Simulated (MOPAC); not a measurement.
**C₃H₁₀SSn: property calculation**

System: C₃H₁₀SSn (Sn(SH)Me3), SMILES [CH3][Sn]([CH3])([CH3])[SH].
Method: PM7, closed shell, dispersion built in (MOPAC 23.2.5).

The geometry was optimised with PM7.

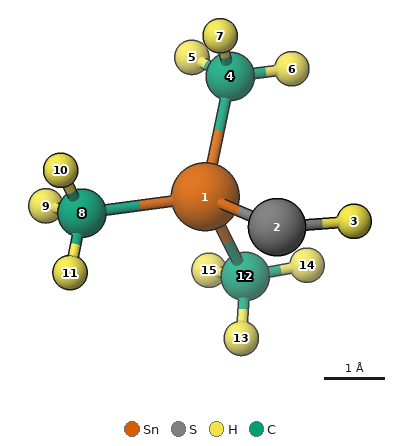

Figure 1. The structure (ball-and-stick view, seen at a tilt; atoms are numbered from 1 in the order of the input). Sticks mark near contacts. Bond lengths as drawn: C–H 1.09 Å, C–Sn 2.13 Å, H–S 1.34 Å and S–Sn 2.45 Å.

### Input file (mol.mop)
```
pm7 disp enpart pi 1scf aux(precision=9) threads=1
Sn(SH)Me3

Sn -0.042076 1 0.086124 1 0.255964 1
S -0.067211 1 0.127670 1 2.709220 1
H 0.492101 1 -1.043197 1 3.051410 1
C 1.986473 1 0.068366 1 -0.397716 1
H 2.045662 1 0.218202 1 -1.476047 1
H 2.481060 1 -0.875156 1 -0.169573 1
H 2.564985 1 0.862927 1 0.075985 1
C -1.048953 1 1.849425 1 -0.382780 1
H -1.159690 1 1.866316 1 -1.467159 1
H -0.504879 1 2.749498 1 -0.092561 1
H -2.047597 1 1.921729 1 0.051095 1
C -1.050767 1 -1.672881 1 -0.401238 1
H -2.041638 1 -1.757174 1 0.047317 1
H -0.500490 1 -2.578685 1 -0.149221 1
H -1.181727 1 -1.659500 1 -1.483709 1
```

Run on 1 thread of Arm Neoverse N1, 16 GiB of memory available, shared host.

Launched with:
```bash
mopac mol.mop
```

### What the program printed
```
MOPAC v23.2.5
PM7 CALCULATION RESULTS

 *  PM7        - The PM7 Hamiltonian to be used
 *  1SCF       - DO 1 SCF AND THEN STOP
 *  THREADS=1  - MULTI-THREADING NOT USED
 *  AUX        - OUTPUT AUXILIARY INFORMATION
 *  ENPART     - ENERGY TO BE PARTITIONED INTO COMPONENTS
 *  DISP       - PRINT DISPERSION AND HYDROGEN BOND ENERGIES
 *  PI         - BONDS MATRIX, SPLIT INTO SIGMA-PI-DELL COMPONENTS, TO BE PRINTED
pm7 disp enpart pi 1scf aux(precision=9) threads=1
 Sn(SH)Me3

   ATOM   CHEMICAL          X               Y               Z
  NUMBER   SYMBOL      (ANGSTROMS)     (ANGSTROMS)     (ANGSTROMS)

     1      Sn         -0.04207600  *   0.08612400  *   0.25596400  *
     2       S         -0.06721100  *   0.12767000  *   2.70922000  *
     3       H          0.49210100  *  -1.04319700  *   3.05141000  *
     4       C          1.98647300  *   0.06836600  *  -0.39771600  *
     5       H          2.04566200  *   0.21820200  *  -1.47604700  *
     6       H          2.48106000  *  -0.87515600  *  -0.16957300  *
     7       H          2.56498500  *   0.86292700  *   0.07598500  *
     8       C         -1.04895300  *   1.84942500  *  -0.38278000  *
     9       H         -1.15969000  *   1.86631600  *  -1.46715900  *
    10       H         -0.50487900  *   2.74949800  *  -0.09256100  *
    11       H         -2.04759700  *   1.92172900  *   0.05109500  *
    12       C         -1.05076700  *  -1.67288100  *  -0.40123800  *
    13       H         -2.04163800  *  -1.75717400  *   0.04731700  *
    14       H         -0.50049000  *  -2.57868500  *  -0.14922100  *
    15       H         -1.18172700  *  -1.65950000  *  -1.48370900  *

          CARTESIAN COORDINATES

    NO.       ATOM           X           Y           Z

     1        Sn         -0.0421      0.0861      0.2560
     2         S         -0.0672      0.1277      2.7092
     3         H          0.4921     -1.0432      3.0514
     4         C          1.9865      0.0684     -0.3977
     5         H          2.0457      0.2182     -1.4760
     6         H          2.4811     -0.8752     -0.1696
     7         H          2.5650      0.8629      0.0760
     8         C         -1.0490      1.8494     -0.3828
     9         H         -1.1597      1.8663     -1.4672
    10         H         -0.5049      2.7495     -0.0926
    11         H         -2.0476      1.9217      0.0511
    12         C         -1.0508     -1.6729     -0.4012
    13         H         -2.0416     -1.7572      0.0473
    14         H         -0.5005     -2.5787     -0.1492
    15         H         -1.1817     -1.6595     -1.4837

           Empirical Formula: C3 H10 Sn S  =    15 atoms

      MOLECULAR POINT GROUP   :   C1

      RHF CALCULATION, NO. OF DOUBLY OCCUPIED LEVELS = 16

 -------------------------------------------------------------------------------
 pm7 disp enpart pi 1scf aux(precision=9) threads=1
 Sn(SH)Me3

     1SCF WAS SPECIFIED, SO BFGS WAS NOT USED
     SCF FIELD WAS ACHIEVED

                              PM7 CALCULATION

          FINAL HEAT OF FORMATION =        -17.29511 KCAL/MOL =     -72.36276 KJ/MOL

          TOTAL ENERGY            =     -17767.27135 KCAL/MOL = ELECTRONIC ENERGY + CORE-CORE REPULSION
          ENERGY OF ATOMS         =      17751.36255 KCAL/MOL
                              SUM =        -15.90879 KCAL/MOL
          DISPERSION ENERGY       =         -1.38632 KCAL/MOL
                              SUM =        -17.29511 KCAL/MOL = FINAL HEAT OF FORMATION

          TOTAL ENERGY            =       -770.46181 EV
          ELECTRONIC ENERGY       =      -2867.02910 EV
          CORE-CORE REPULSION     =       2096.56729 EV
          COSMO AREA              =        161.42 SQUARE ANGSTROMS
          COSMO VOLUME            =        161.66 CUBIC ANGSTROMS

          IONIZATION POTENTIAL    =          8.734352 EV
          HOMO LUMO ENERGIES (EV) =         -8.734 -0.288
          NO. OF FILLED LEVELS    =         16
          MOLECULAR WEIGHT        =        196.8620         POINT GROUP:  C1

          MOLECULAR DIMENSIONS (Angstroms)

            Atom       Atom       Distance
            H     9    H     3     5.62238
            H     7    H    13     5.29965
            H    11    H     6     3.89276

          SCF CALCULATIONS        =          1

          WALL-CLOCK TIME         =      0.250 SECONDS
          COMPUTATION TIME        =      0.249 SECONDS

   ATOM   CHEMICAL          X               Y               Z
  NUMBER   SYMBOL      (ANGSTROMS)     (ANGSTROMS)     (ANGSTROMS)

     1      Sn         -0.04207600  *   0.08612400  *   0.25596400  *
     2       S         -0.06721100  *   0.12767000  *   2.70922000  *
     3       H          0.49210100  *  -1.04319700  *   3.05141000  *
     4       C          1.98647300  *   0.06836600  *  -0.39771600  *
     5       H          2.04566200  *   0.21820200  *  -1.47604700  *
     6       H          2.48106000  *  -0.87515600  *  -0.16957300  *
     7       H          2.56498500  *   0.86292700  *   0.07598500  *
     8       C         -1.04895300  *   1.84942500  *  -0.38278000  *
     9       H         -1.15969000  *   1.86631600  *  -1.46715900  *
    10       H         -0.50487900  *   2.74949800  *  -0.09256100  *
    11       H         -2.04759700  *   1.92172900  *   0.05109500  *
    12       C         -1.05076700  *  -1.67288100  *  -0.40123800  *
    13       H         -2.04163800  *  -1.75717400  *   0.04731700  *
    14       H         -0.50049000  *  -2.57868500  *  -0.14922100  *
    15       H         -1.18172700  *  -1.65950000  *  -1.48370900  *

                             CARTESIAN COORDINATES

   1   Sn       -0.042076000     0.086124000     0.255964000
   2    S       -0.067211000     0.127670000     2.709220000
   3    H        0.492101000    -1.043197000     3.051410000
   4    C        1.986473000     0.068366000    -0.397716000
   5    H        2.045662000     0.218202000    -1.476047000
   6    H        2.481060000    -0.875156000    -0.169573000
   7    H        2.564985000     0.862927000     0.075985000
   8    C       -1.048953000     1.849425000    -0.382780000
   9    H       -1.159690000     1.866316000    -1.467159000
  10    H       -0.504879000     2.749498000    -0.092561000
  11    H       -2.047597000     1.921729000     0.051095000
  12    C       -1.050767000    -1.672881000    -0.401238000
  13    H       -2.041638000    -1.757174000     0.047317000
  14    H       -0.500490000    -2.578685000    -0.149221000
  15    H       -1.181727000    -1.659500000    -1.483709000

           Empirical Formula: C3 H10 Sn S  =    15 atoms

      MOLECULAR POINT GROUP   :   C1

                  EIGENVALUES
 -25.99407 -24.10462 -24.08229 -23.75800 -14.39806 -14.10269 -14.04585 -13.48804
 -13.46182 -13.37356 -12.74390 -11.72265 -11.37746 -11.22890  -9.86732  -8.73435
  -0.28848   0.08820   0.32725   0.35751   0.42030   0.85329   2.63052   3.51523
   3.59917   4.00969   5.91490   5.94467   5.95731   5.96694   5.99160   6.01329
   7.41448   7.43343   7.45446

              NET ATOMIC CHARGES AND DIPOLE CONTRIBUTIONS

  ATOM NO.   TYPE          CHARGE      No. of ELECS.   s-Pop       p-Pop       d-Pop
    1         Sn           1.232114        2.7679     0.75204     2.01585
    2          S          -0.643880        6.6439     1.89293     4.64398     0.10697
    3          H           0.192102        0.8079     0.80790
    4          C          -0.744869        4.7449     1.05031     3.69456
    5          H           0.159133        0.8409     0.84087
    6          H           0.158010        0.8420     0.84199
    7          H           0.164010        0.8360     0.83599
    8          C          -0.739253        4.7393     1.04908     3.69017
    9          H           0.158999        0.8410     0.84100
   10          H           0.163441        0.8366     0.83656
   11          H           0.164369        0.8356     0.83563
   12          C          -0.745161        4.7452     1.05038     3.69478
   13          H           0.163677        0.8363     0.83632
   14          H           0.157874        0.8421     0.84213
   15          H           0.159435        0.8406     0.84057
 DIPOLE           X         Y         Z       TOTAL
 POINT-CHG.     0.470    -0.996    -3.392     3.567
 HYBRID         0.074    -0.159     0.181     0.252
 SUM            0.545    -1.155    -3.211     3.455

          ATOMIC ORBITAL ELECTRON POPULATIONS

     Atom    s        px        py        pz      x^2-y^2     xz        z^2       yz        xy
    1 Sn   0.75204   0.71771   0.72191   0.57623
    2  S   1.89293   1.83306   1.35655   1.45437   0.02339   0.00618   0.03452   0.00895   0.03392
    3  H   0.80790
    4  C   1.05031   1.29501   1.19662   1.20293
    5  H   0.84087
    6  H   0.84199
    7  H   0.83599
    8  C   1.04908   1.22290   1.26763   1.19964
    9  H   0.84100
   10  H   0.83656
   11  H   0.83563
   12  C   1.05038   1.22416   1.26682   1.20380
   13  H   0.83632
   14  H   0.84213
   15  H   0.84057

          SIGMA-PI BOND-ORDER MATRIX

                 S-SIGMA    P-SIGMA      P-PI     S-SIGMA    P-SIGMA      P-PI
                 Sn  1      Sn  1      Sn  1       S  2       S  2       S  2
------------------------------------------------------------------------------
 S-SIGMA Sn  1   0.932446
 P-SIGMA Sn  1   0.000000   2.516661
   P-PI  Sn  1   0.000000   0.000000   0.132828
 S-SIGMA  S  2   0.011414   0.054982   0.000206   0.144255
 P-SIGMA  S  2   0.161186   0.503643   0.000531   0.000000   1.518546
   P-PI   S  2   0.001569   0.004057   0.031274   0.000000   0.000000   0.048798
 D-SIGMA  S  2   0.000000   0.000000   0.000000   0.000000   0.000000   0.000000
   D-PI   S  2   0.000000   0.000000   0.000000   0.000000   0.000000   0.000000
  D-DELL  S  2   0.000000   0.000000   0.000000   0.000000   0.000000   0.000000
 S-SIGMA  H  3   0.000301   0.000015   0.001889   0.074938   0.827097   0.001409
 S-SIGMA  C  4   0.059690   0.186761   0.000004   0.000028   0.000963   0.001134
 P-SIGMA  C  4   0.191101   0.447553   0.000023   0.000071   0.006918   0.000238
   P-PI   C  4   0.000203   0.000008   0.027423   0.000353   0.000059   0.001720
 S-SIGMA  H  5   0.000010   0.006369   0.002327   0.000277   0.002258   0.000568
 S-SIGMA  H  6   0.000145   0.004043   0.001347   0.000003   0.000260   0.000044
 S-SIGMA  H  7   0.000250   0.004548   0.001664   0.000046   0.000588   0.000157
 S-SIGMA  C  8   0.060877   0.187975   0.000004   0.000059   0.000076   0.000223
 P-SIGMA  C  8   0.193885   0.452267   0.000009   0.000663   0.001806   0.000487
   P-PI   C  8   0.000172   0.000009   0.027965   0.000035   0.000109   0.000917
 S-SIGMA  H  9   0.000007   0.006061   0.002407   0.000303   0.001719   0.001117
 S-SIGMA  H 10   0.000203   0.004453   0.001481   0.000024   0.000183   0.000150
 S-SIGMA  H 11   0.000245   0.004468   0.001651   0.000047   0.000300   0.000334
 S-SIGMA  C 12   0.059707   0.186935   0.000005   0.000041   0.000899   0.000973
 P-SIGMA  C 12   0.190866   0.447585   0.000021   0.000048   0.006727   0.000246
   P-PI   C 12   0.000214   0.000005   0.027311   0.000393   0.000038   0.001483
 S-SIGMA  H 13   0.000241   0.004483   0.001614   0.000040   0.000585   0.000121
 S-SIGMA  H 14   0.000146   0.004005   0.001362   0.000004   0.000288   0.000057
 S-SIGMA  H 15   0.000011   0.006437   0.002312   0.000280   0.002311   0.000519

                 D-SIGMA      D-PI      D-DELL    S-SIGMA    S-SIGMA    P-SIGMA
                  S  2       S  2       S  2       H  3       C  4       C  4
------------------------------------------------------------------------------
 D-SIGMA  S  2   0.000000
   D-PI   S  2   0.000000   0.000000
  D-DELL  S  2   0.000000   0.000000   0.000000
 S-SIGMA  H  3   0.000000   0.000000   0.000000   0.909798
 S-SIGMA  C  4   0.000000   0.000000   0.000000   0.000090   0.993401
 P-SIGMA  C  4   0.000000   0.000000   0.000000   0.000062   0.000000   2.791278
   P-PI   C  4   0.000000   0.000000   0.000000   0.000260   0.000000   0.000000
 S-SIGMA  H  5   0.000000   0.000000   0.000000   0.000013   0.246214   0.710571
 S-SIGMA  H  6   0.000000   0.000000   0.000000   0.000000   0.248346   0.712159
 S-SIGMA  H  7   0.000000   0.000000   0.000000   0.000022   0.246614   0.711045
 S-SIGMA  C  8   0.000000   0.000000   0.000000   0.000695   0.000019   0.000268
 P-SIGMA  C  8   0.000000   0.000000   0.000000   0.002002   0.000295   0.003142
   P-PI   C  8   0.000000   0.000000   0.000000   0.000179   0.000534   0.000006
 S-SIGMA  H  9   0.000000   0.000000   0.000000   0.000045   0.000047   0.000177
 S-SIGMA  H 10   0.000000   0.000000   0.000000   0.000025   0.000140   0.000329
 S-SIGMA  H 11   0.000000   0.000000   0.000000   0.000032   0.000745   0.001443
 S-SIGMA  C 12   0.000000   0.000000   0.000000   0.000159   0.000004   0.000422
 P-SIGMA  C 12   0.000000   0.000000   0.000000   0.000111   0.000417   0.003836
   P-PI   C 12   0.000000   0.000000   0.000000   0.000421   0.000428   0.000007
 S-SIGMA  H 13   0.000000   0.000000   0.000000   0.000019   0.000727   0.001391
 S-SIGMA  H 14   0.000000   0.000000   0.000000   0.000000   0.000161   0.000357
 S-SIGMA  H 15   0.000000   0.000000   0.000000   0.000013   0.000038   0.000157

                   P-PI     S-SIGMA    S-SIGMA    S-SIGMA    S-SIGMA    P-SIGMA
                  C  4       H  5       H  6       H  7       C  8       C  8
------------------------------------------------------------------------------
   P-PI   C  4   0.035133
 S-SIGMA  H  5   0.000441   0.974654
 S-SIGMA  H  6   0.000581   0.002322   0.975025
 S-SIGMA  H  7   0.000496   0.002413   0.002363   0.973080
 S-SIGMA  C  8   0.000531   0.000134   0.000735   0.000052   0.993961
 P-SIGMA  C  8   0.000003   0.000340   0.001457   0.000188   0.000000   2.794125
   P-PI   C  8   0.000761   0.000110   0.000414   0.000046   0.000000   0.000000
 S-SIGMA  H  9   0.000028   0.000021   0.000011   0.000012   0.247270   0.709804
 S-SIGMA  H 10   0.000157   0.000003   0.000012   0.000010   0.246743   0.711419
 S-SIGMA  H 11   0.000418   0.000021   0.000007   0.000006   0.246569   0.710998
 S-SIGMA  C 12   0.000432   0.000031   0.000174   0.000725   0.000021   0.000283
 P-SIGMA  C 12   0.000006   0.000139   0.000373   0.001379   0.000253   0.003080
   P-PI   C 12   0.000626   0.000019   0.000213   0.000420   0.000540   0.000004
 S-SIGMA  H 13   0.000416   0.000023   0.000005   0.000006   0.000060   0.000203
 S-SIGMA  H 14   0.000193   0.000006   0.000004   0.000005   0.000735   0.001465
 S-SIGMA  H 15   0.000022   0.000024   0.000005   0.000025   0.000121   0.000323

                   P-PI     S-SIGMA    S-SIGMA    S-SIGMA    S-SIGMA    P-SIGMA
                  C  8       H  9       H 10       H 11       C 12       C 12
------------------------------------------------------------------------------
   P-PI   C  8   0.034660
 S-SIGMA  H  9   0.000458   0.974630
 S-SIGMA  H 10   0.000530   0.002279   0.973283
 S-SIGMA  H 11   0.000529   0.002332   0.002453   0.972974
 S-SIGMA  C 12   0.000544   0.000112   0.000756   0.000068   0.993318
 P-SIGMA  C 12   0.000009   0.000296   0.001479   0.000213   0.000000   2.791114
   P-PI   C 12   0.000772   0.000083   0.000421   0.000065   0.000000   0.000000
 S-SIGMA  H 13   0.000055   0.000008   0.000011   0.000012   0.246783   0.711112
 S-SIGMA  H 14   0.000411   0.000012   0.000007   0.000011   0.248403   0.712146
 S-SIGMA  H 15   0.000094   0.000020   0.000015   0.000006   0.245839   0.710769

                   P-PI     S-SIGMA    S-SIGMA    S-SIGMA
                  C 12       H 13       H 14       H 15
------------------------------------------------------
   P-PI   C 12   0.035010
 S-SIGMA  H 13   0.000511   0.973190
 S-SIGMA  H 14   0.000593   0.002341   0.975066
 S-SIGMA  H 15   0.000443   0.002424   0.002354   0.974560

            For more detail of energy partitioning, add keyword 'LARGE'

                    Total contribution from hydrogen bonds:         0.000 disp.:   -1.386 Tot:    -1.386 kcal/mol

***  SUMMARY OF ENERGY PARTITION  ***
 ---------------------------------------
     ONE-CENTER TERMS

 ELECTRON-NUCLEAR  (ONE-ELECTRON)        -1092.8092 EV
 ELECTRON-ELECTRON (TWO-ELECTRON)          485.7483 EV

 TOTAL OF ONE-CENTER TERMS                -607.0609 EV
 ---------------------------------------
     TWO-CENTER TERMS

 RESONANCE ENERGY                         -149.0395 EV
 EXCHANGE ENERGY                           -65.4900 EV

 EXCHANGE + RESONANCE ENERGY:             -214.5295 EV

 ELECTRON-ELECTRON REPULSION              1953.8036 EV
 ELECTRON-NUCLEAR ATTRACTION             -3999.2423 EV
 NUCLEAR-NUCLEAR REPULSION                2096.5673 EV

 TOTAL ELECTROSTATIC INTERACTION            51.1285 EV

 GRAND TOTAL OF TWO-CENTER TERMS          -163.4009 EV
 ---------------------------------------
 ETOT (EONE + ETWO)                       -770.4618 EV

 *                    *
 * JOB ENDED NORMALLY *
 *                    *

 TOTAL JOB TIME:             0.27 SECONDS

 == MOPAC DONE ==
```

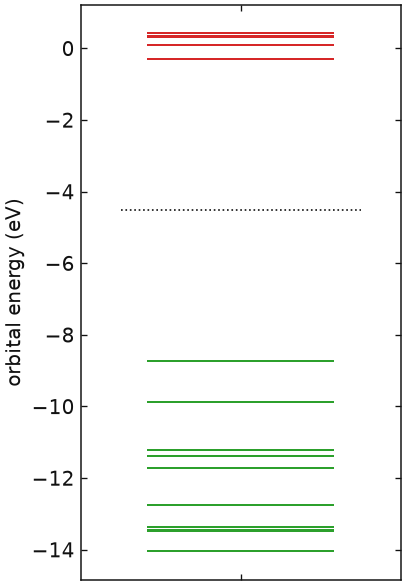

Figure 2. Orbital energies near the frontier; the dotted line parts filled from empty levels, and levels within 0.02 eV of each other stand side by side. Highest filled −8.73 eV, lowest empty −0.29 eV, 8.44 eV apart.

### Results in brief

```tsv
quantity	value
outcome	converged
total energy	−28.313949 hartree
dispersion energy	−0.002209 hartree
heat of formation	−17.30 kcal/mol
basis functions	35
HOMO	−8.73 eV
LUMO	−0.29 eV
dipole moment	3.46 D
peak memory	0.073 GiB
```

### Remarks

MOPAC's energies along a path are heats of formation.
